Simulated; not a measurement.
# A low-energy model for Rb2NbF6 (started from the K2PtCl6 type) (Fm-3m): bands, U and J, part 2 of 2

Wanted: the parameters of a Hubbard-Kanamori model for Rb2NbF6 (started from the K2PtCl6 type) (Fm-3m).

Non-magnetic LDA, then constrained RPA, plane waves, PAW.

So far. Step 3 (Constrained RPA: Nb t2g, bands v1 to c2, 4×4×4 mesh …): On the Nb t2g shell, screening brings the on-site interaction from 12.3 eV down to U = 5.55 eV.

The structure was built from a prototype and need not be the compound's stable phase.

## Step 4: Constrained RPA: Nb t2g + anion p, bands v19 to c2, 4×4×4 mesh, medium accuracy

Level of this step: constrained RPA on LDA, plane waves, PAW.

input.yaml

```yaml
crystal:
  lattice:
    - [4.18966448, 0.0, 4.18966448]
    - [4.18966448, 4.18966448, 0.0]
    - [0.0, 4.18966448, 4.18966448]
  atoms:
    - { symbol: Rb, position: [0.25, 0.25, 0.25] }
    - { symbol: Rb, position: [0.75, 0.75, 0.75] }
    - { symbol: Nb, position: [0.0, 0.0, 0.0] }
    - { symbol: F, position: [0.2337295529, 0.2337295529, 0.7662704471] }
    - { symbol: F, position: [0.7662704471, 0.7662704471, 0.2337295529] }
    - { symbol: F, position: [0.2337295529, 0.7662704471, 0.2337295529] }
    - { symbol: F, position: [0.7662704471, 0.2337295529, 0.7662704471] }
    - { symbol: F, position: [0.7662704471, 0.2337295529, 0.2337295529] }
    - { symbol: F, position: [0.2337295529, 0.7662704471, 0.7662704471] }
kpoints:
  mp_grid: { grid: [8, 8, 8] }
hamiltonian:
  xc: lda
scf:
  occupations: { method: gaussian, width: 0.08 }
  n_extra_bands: 19
  max_iter: 150
  lower_state_search: "off"
output:
  crpa:
    kmesh: [4, 4, 4]
    target_bands: [v19, c2]
    projections:
      - { species: Nb, l: d, shell: 4, orbitals: [dxz, dyz, dxy] }
      - { species: F, l: p, shell: 2 }
  local_orbitals:
    kmesh: [8, 8, 8]
    orbitals:
      - { species: Nb, l: d, shell: 4, orbitals: [dxz, dyz, dxy] }
      - { species: F, l: p, shell: 2 }
    window: { bands: [v19, c2] }
    seedname: lo
```

On the command line:

```
$ dft run input.yaml --threads 8 --pin off --max-ram 14745MiB --backend cpu --events-out ev --progress --plain --runs-dir out
```

Numbers of over 12 decimals in the logs are rounded to 6 here.

Output:

```text
[...]
Crystal: 9 atoms, lattice volume = 147.085 Å³
Basis set: ecut = 420 eV, 2891 PW (Γ)
Bands: 56, of which v1, the nominal top of the filled ones, is band 37 counted from 1 (36 counted from 0)
Symmetry: 48 space group operations
[...]
k-points: 29 of 512
[...]
SCF iter   1: F=—  HF=-15556.458114 eV  |F-HF|=—  |Δ(HF+E_count)|=         —  Δρ=1.76e-2  dr2=3.36e-1  ethr=1.77e-3  ⟨swp⟩=6.0  Hψ=7328  notcnv=0  defer=166
[...]
SCF iter   9: F=-15556.368820 eV  HF=-15556.368820 eV  |F-HF|=1.40e-9  |Δ(HF+E_count)|=   7.74e-8  Δρ=3.31e-6  dr2=1.06e-8  ethr=1.37e-10  ⟨swp⟩=9.5  Hψ=6827  notcnv=0
SCF 1 converged in 9 iterations: F = -15556.368820 eV  dr2 = 1.06e-8
[...]
cRPA screening: q 1/64
cRPA screening: q 2/64
cRPA screening: q 8/64 (q-point 3)
cRPA screening: q 11/64 (q-point 6)
cRPA screening: q 17/64 (q-point 7)
cRPA screening: q 29/64 (q-point 8)
cRPA screening: q 35/64 (q-point 11)
cRPA screening: q 38/64 (q-point 22)
cRPA screening: q 40/64 (q-point 23)
cRPA screening: q 46/64 (q-point 24)
cRPA screening: q 52/64 (q-point 27)
cRPA screening: q 58/64 (q-point 28)
cRPA screening: q 64/64 (q-point 43)
SCF converged after 9 iterations
Free energy (F): -15556.368820 eV
[...]
Internal energy: -15556.304226 eV  (E = F + TS)
E sigma→0 (E₀):  -15556.336523 eV
Entropy (-TS):   -0.064594 eV (-7.177 meV/atom)
Fermi energy:    7.798264 eV
[...]
--- Band table (eV; the first three rows and the last of 29) ---
  k-point 0: bands = [... 33 lower, 1.5550, 1.5550, 1.5550, 7.7591, 7.7591, 7.7591, 9.2640, 11.1732, ... 15 higher]
  k-point 1: bands = [... 33 lower, 1.5356, 1.5356, 1.5388, 7.7750, 7.7761, 7.7761, 9.4594, 11.2731, ... 15 higher]
  k-point 2: bands = [... 33 lower, 1.4826, 1.4826, 1.4945, 7.8129, 7.8146, 7.8146, 9.9895, 11.5127, ... 15 higher]
  k-point 28: bands = [... 33 lower, 1.2030, 1.4160, 1.4160, 7.8816, 7.8816, 7.9743, 11.2063, 11.9672, ... 15 higher]
[...]
χ-basis size per q: N_G = 524..544
[...]
Each shell's averages of U are screened by what lies outside the whole window alone: parameters of one model of all the shells.
    Site 2, 4D, 3 of 5 d orbitals (Wannier functions 1, 2, 3; wannier90's mr 2, 3, 5):
      screened: U = 6.9248 eV, U' = 6.0410 eV, J = 0.4482 eV
      screened, to within: U = 9.9e-3 eV, U' = 9.9e-3 eV, J = 6.3e-4 eV
      bare: V = 13.7761 eV, V' = 12.6382 eV, J = 0.5895 eV
    Site 3, 2P, 3 of 3 p orbitals (Wannier functions 4, 5, 6; wannier90's mr 1, 2, 3):
      screened: U = 10.2292 eV, U' = 8.4766 eV, J = 0.8627 eV
      screened, to within: U = 3.5e-2 eV, U' = 3.5e-2 eV, J = 1.2e-3 eV
      bare: V = 22.2681 eV, V' = 20.0915 eV, J = 1.0753 eV
    Site 4, 2P, 3 of 3 p orbitals (Wannier functions 7, 8, 9; wannier90's mr 1, 2, 3):
      screened: U = 10.2292 eV, U' = 8.4766 eV, J = 0.8627 eV
      screened, to within: U = 3.5e-2 eV, U' = 3.5e-2 eV, J = 1.2e-3 eV
      bare: V = 22.2681 eV, V' = 20.0915 eV, J = 1.0753 eV
    Site 5, 2P, 3 of 3 p orbitals (Wannier functions 10, 11, 12; wannier90's mr 1, 2, 3):
      screened: U = 10.2292 eV, U' = 8.4766 eV, J = 0.8627 eV
      screened, to within: U = 3.5e-2 eV, U' = 3.5e-2 eV, J = 1.2e-3 eV
      bare: V = 22.2681 eV, V' = 20.0915 eV, J = 1.0753 eV
    Site 6, 2P, 3 of 3 p orbitals (Wannier functions 13, 14, 15; wannier90's mr 1, 2, 3):
      screened: U = 10.2292 eV, U' = 8.4766 eV, J = 0.8627 eV
      screened, to within: U = 3.5e-2 eV, U' = 3.5e-2 eV, J = 1.2e-3 eV
      bare: V = 22.2681 eV, V' = 20.0915 eV, J = 1.0753 eV
    Site 7, 2P, 3 of 3 p orbitals (Wannier functions 16, 17, 18; wannier90's mr 1, 2, 3):
      screened: U = 10.2292 eV, U' = 8.4766 eV, J = 0.8627 eV
      screened, to within: U = 3.5e-2 eV, U' = 3.5e-2 eV, J = 1.2e-3 eV
      bare: V = 22.2681 eV, V' = 20.0915 eV, J = 1.0753 eV
    Site 8, 2P, 3 of 3 p orbitals (Wannier functions 19, 20, 21; wannier90's mr 1, 2, 3):
      screened: U = 10.2292 eV, U' = 8.4766 eV, J = 0.8627 eV
      screened, to within: U = 3.5e-2 eV, U' = 3.5e-2 eV, J = 1.2e-3 eV
      bare: V = 22.2681 eV, V' = 20.0915 eV, J = 1.0753 eV
[...]
```

The job ended after 8.1 min (8 threads of Arm Neoverse V2, shared host; peak memory 1.9 GiB).

This step gave:

| Item | Value |
| --- | --- |
| U | 6.925 eV |
| U prime (inter-orbital) | 6.041 eV |
| J | 0.4482 eV |
| bare V | 13.78 eV |
| bare J | 0.5895 eV |
| stated bound on U | 0.009801 eV |
| U over bare V | 0.5027 |
| electrons in the window | 37.00 |
| head of the constrained inverse dielectric matrix | 0.4784 |
| least eigenvalue of the projection's overlap | 0.7675 |
| target functions | 21 |
| bands in the sums | 78 |
| r.m.s. miss of the model bands | 7.70e-5 eV |
| width of the target bands | 9.174 eV |
| weight of the projected orbitals in the window | 0.9585 |

On the Nb t2g shell, screening brings the on-site interaction from 13.8 eV down to U = 6.92 eV.

Kanamori averages over each shell's functions. Crpa shells, by row:

| site | element | shell | orbitals | U (eV) | U' (eV) | J (eV) | bare V (eV) | bare V' (eV) | bare J (eV) | bound on U (eV) |
| --- | --- | --- | --- | --- | --- | --- | --- | --- | --- | --- |
| 3 | Nb | 4D | 3 | 6.925 | 6.041 | 0.4482 | 13.78 | 12.64 | 0.5895 | 0.009801 |
| 4 | F | 2P | 3 | 10.23 | 8.477 | 0.8627 | 22.27 | 20.09 | 1.075 | 0.03447 |
| 5 | F | 2P | 3 | 10.23 | 8.477 | 0.8627 | 22.27 | 20.09 | 1.075 | 0.03447 |
| 6 | F | 2P | 3 | 10.23 | 8.477 | 0.8627 | 22.27 | 20.09 | 1.075 | 0.03447 |
| 7 | F | 2P | 3 | 10.23 | 8.477 | 0.8627 | 22.27 | 20.09 | 1.075 | 0.03447 |
| 8 | F | 2P | 3 | 10.23 | 8.477 | 0.8627 | 22.27 | 20.09 | 1.075 | 0.03447 |
| 9 | F | 2P | 3 | 10.23 | 8.477 | 0.8627 | 22.27 | 20.09 | 1.075 | 0.03447 |

Projected local orbitals of the target window. Electronic bands along the path, in eV, zero at the Fermi level; # counts the bands kept:

| point | #15 | #16 | #17 | #18 | #19 | #20 | #21 |
| --- | --- | --- | --- | --- | --- | --- | --- |
| Γ | -6.44 | -6.24 | -6.24 | -6.24 | -0.04 | -0.04 | -0.04 |
| X | -6.58 | -6.57 | -6.57 | -6.26 | 0.00 | 0.18 | 0.18 |
| U | -6.54 | -6.52 | -6.51 | -6.32 | 0.04 | 0.15 | 0.15 |
| jump to K | -6.54 | -6.52 | -6.51 | -6.32 | 0.04 | 0.15 | 0.15 |
| Γ | -6.44 | -6.24 | -6.24 | -6.24 | -0.04 | -0.04 | -0.04 |
| L | -6.47 | -6.43 | -6.43 | -6.38 | 0.07 | 0.07 | 0.07 |
| W | -6.62 | -6.60 | -6.38 | -6.38 | 0.08 | 0.08 | 0.18 |
| X | -6.58 | -6.57 | -6.57 | -6.26 | 0.00 | 0.18 | 0.18 |

The same for Kohn-Sham, solved directly:

| point | #15 | #16 | #17 | #18 | #19 | #20 | #21 |
| --- | --- | --- | --- | --- | --- | --- | --- |
| Γ | -6.44 | -6.24 | -6.24 | -6.24 | -0.04 | -0.04 | -0.04 |
| X | -6.58 | -6.57 | -6.57 | -6.26 | 0.00 | 0.18 | 0.18 |
| U | -6.54 | -6.52 | -6.51 | -6.32 | 0.04 | 0.15 | 0.15 |
| K | -6.54 | -6.52 | -6.51 | -6.32 | 0.04 | 0.15 | 0.15 |
| Γ | -6.44 | -6.24 | -6.24 | -6.24 | -0.04 | -0.04 | -0.04 |
| L | -6.47 | -6.43 | -6.43 | -6.38 | 0.07 | 0.07 | 0.07 |
| W | -6.62 | -6.60 | -6.38 | -6.38 | 0.08 | 0.08 | 0.18 |
| X | -6.58 | -6.57 | -6.57 | -6.26 | 0.00 | 0.18 | 0.18 |

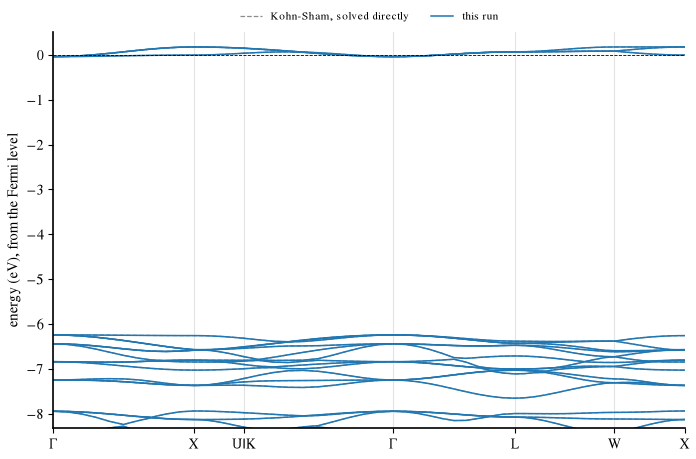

Electronic bands along the path; dashed: Kohn-Sham, solved directly.

Onsite levels, by row:

| orbital | level less Fermi level (eV) |
| --- | --- |
| Nb3 dxz | -1.694 |
| Nb3 dyz | -1.694 |
| Nb3 dxy | -1.694 |
| F4 pz | -6.711 |
| F4 px | -7.667 |
| F4 py | -6.711 |
| F5 pz | -6.711 |
| F5 px | -7.667 |
| F5 py | -6.711 |
| F6 pz | -7.667 |
| F6 px | -6.711 |
| F6 py | -6.711 |
| F7 pz | -7.667 |
| F7 px | -6.711 |
| F7 py | -6.711 |
| F8 pz | -6.711 |
| F8 px | -6.711 |
| F8 py | -7.667 |
| F9 pz | -6.711 |
| F9 px | -6.711 |
| F9 py | -7.667 |

Largest distinct elements between sites. Hoppings, by row:

| from | to | cell | distance (Å) | t (eV) |
| --- | --- | --- | --- | --- |
| Nb3 dxy | F8 px | -1 0 0 | 1.958 | -1.696 |
| F9 py | F8 py | -1 1 1 | 3.917 | 0.8192 |
| F9 px | F8 px | -1 1 1 | 3.917 | -0.2772 |
| F7 pz | F4 px | 1 0 0 | 2.77 | -0.1002 |
| F4 px | F7 pz | 0 0 0 | 3.155 | 0.0984 |
| F6 pz | F4 pz | 0 1 -1 | 2.77 | 0.0896 |
| F6 py | F8 pz | 0 0 0 | 3.155 | -0.0724 |
| F8 py | F6 py | 0 0 0 | 3.155 | 0.0674 |
| F4 py | F6 py | 0 -1 1 | 2.77 | -0.0396 |
| F5 py | F5 py | -1 1 0 | 5.925 | 0.034 |
| F4 py | F4 pz | 0 0 -1 | 5.925 | 0.0321 |
| Nb3 dxz | Nb3 dxz | 1 0 0 | 5.925 | -0.0232 |

## Step 5: The windows together

Times are wall times on 8 threads of Arm Neoverse V2, shared host. The host was busy with other work, so they are no guide to cost.

| target | bands | functions | width (eV) | bare V (eV) | U (eV) | U′ (eV) | J (eV) | U/V | time |
| --- | --- | --- | --- | --- | --- | --- | --- | --- | --- |
| Nb t2g | v1–c2 | 3 | 0.22 | 12.33 | 5.55 | 4.83 | 0.34 | 0.45 | 47 s |
| Nb t2g + anion p | v19–c2 | 21 | 9.17 | 13.78 | 6.92 | 6.04 | 0.45 | 0.50 | 8.1 min |

## Step 6: What came out

```yaml
nb_t2g: U 5.55 eV, U′ 4.83 eV, J 0.34 eV, bare V 12.3 eV
nb_t2g_anion_p: U 6.92 eV, U′ 6.04 eV, J 0.45 eV, bare V 13.8 eV
method: constrained RPA on non-magnetic LDA, 4×4×4 mesh, static; search for lower states off
```

In words: For Nb t2g, screening cuts the on-site interaction from 12.33 eV to 5.55 eV (45 %), while J goes only from 0.46 eV to 0.34 eV: the monopole is screened far more than the multipoles. U − 2J differs from U′ by +0.04 eV, so the Kanamori relation holds well. U is 26 times the width of the target bands. With the window Nb t2g + anion p U becomes 6.92 eV and the bare V 13.78 eV, so U/V goes from 0.45 to 0.50. The parent state is non-magnetic and the interaction static (zero frequency); U depends on the window and the orbitals, so it belongs to this model alone. The bands cross the Fermi level under this constraint, which need not be the crystal's state: magnetic order, correlation or a lattice distortion may open a gap. A window that holds the anion p bands defines a model with explicit ligands; its U belongs to that model and is not the U of DFT+U.

[Paths, hosts, dates, memory and timing lines, banners, echoed tables and standing remarks are left out of the program output.]

[Logs are printed without paths, hosts, clocks, repeated set-up lines and the standing remarks that a program may print on its own settings, such as how far it seeks lower states.]

[Runs of the session that timed out or met a known fault of the program may be left out.]

[Hosts, paths, dates, database ids (printed as entryN), source tags and the programs' standing remarks are cut or masked in the printed files.]
